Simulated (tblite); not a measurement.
```xyz
20
charge 0, multiplicity 1
C    -2.2575   -0.3746   -0.8386
C    -0.7816   -0.5142   -1.1979
N    -0.0427   -0.3818    0.0413
C     1.3550   -0.5727   -0.0633
C     2.2696   -0.1262    1.0286
C     2.2927    0.5840   -0.2939
Si   -0.8860    0.5993    1.1751
N    -2.3099    0.6218    0.2090
H    -2.6506   -1.3437   -0.5004
H    -2.8441   -0.0493   -1.7040
H    -0.5760   -1.4880   -1.6568
H    -0.4910    0.2674   -1.9137
H     1.6052   -1.5049   -0.5674
H     3.1030   -0.7620    1.2873
H     1.8334    0.3900    1.8685
H     1.8588    1.5708   -0.3335
H     3.1454    0.4467   -0.9414
H    -0.4922    2.0023    1.3517
H    -0.9081   -0.1202    2.4551
H    -3.2287    0.7660    0.5912
```

Work out the structure from the coordinates.

Formula C5H12N2Si. Its SMILES string is `C1CN(C2CC2)[SiH2]N1`. Independent rings (smallest set): 1 of 3 members, 1 of 5 members. Among its groups: Si–H bond, Si–N bond. This geometry has C1 symmetry. Coordination, clear cases only: 2 C tetrahedral.

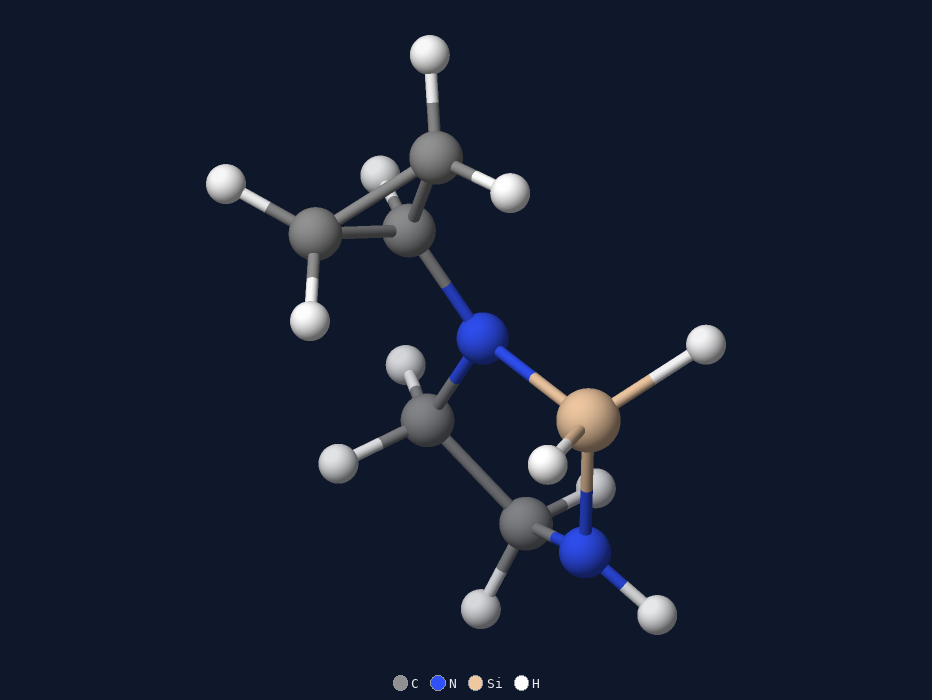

The picture comes from a calculation with tblite.

Cost: the GFN2-xTB harmonic vibrations run behind this (20 atoms in its input) took 2.6 s on one thread of Intel Xeon at 2.5 GHz, with a peak memory of 0.18 GiB. The host was shared with other jobs.
